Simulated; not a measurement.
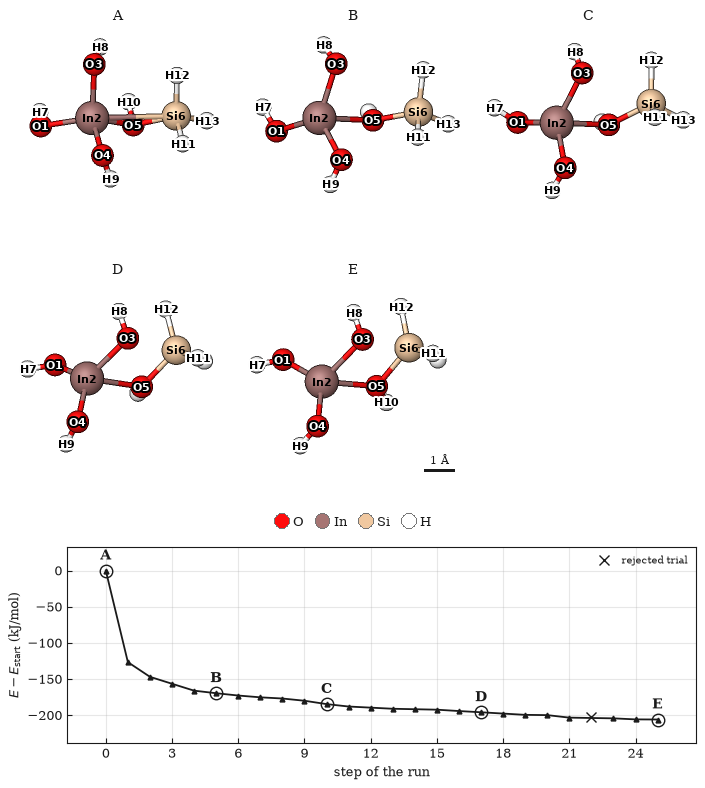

Frames of a relaxation of InSiH$_{7}$O$_{4}$ (coarse preliminary run), marked on the history of the run. The picture is a ball-and-stick view, seen at a tilt.

The start comes from a force field.

All numbers below come from an electronic-structure code, RKS PBE-D4/def2-SVP. Settings: force threshold 0.03 eV/Å; at most 200 steps.

**What happens along the run?**

The largest move after the best rigid fit is that of H10, 1.80 Å. By element the largest moves are H 1.80 Å, O 1.36 Å, Si 0.77 Å, In 0.38 Å. Among the contacts that change: O3–Si6 3.625 → 2.077 Å, In2–Si6 2.973 → 3.295 Å, In2–O5 2.031 → 2.217 Å, In2–O3 1.995 → 2.114 Å. Bond angles that change, for instance: O3–In2–O5 110.5° → 68.4°, In2–O5–H10 102.4° → 135.9°, O1–In2–O4 111.6° → 131.3°. Over 24 accepted moves (25 points after the start) the energy falls by 205.9 kJ/mol. Largest force component: 3.7 eV/Å at the start, 0.027 eV/Å at the end. The line search rejected the trial step at point 22 of the run, counted from 0. The run took 58 s on 4 threads of Intel Xeon @ 2.70GHz, on a shared host. From step 0 to 5: H9 moves most (0.56 Å), energy −169.6 kJ/mol. From step 5 to 10: H11 moves most (0.71 Å), energy −15.0 kJ/mol. From step 10 to 17: O and H atoms move most (0.66 Å), energy −11.3 kJ/mol. From step 17 to 25: H10 moves most (0.61 Å), energy −10.0 kJ/mol.
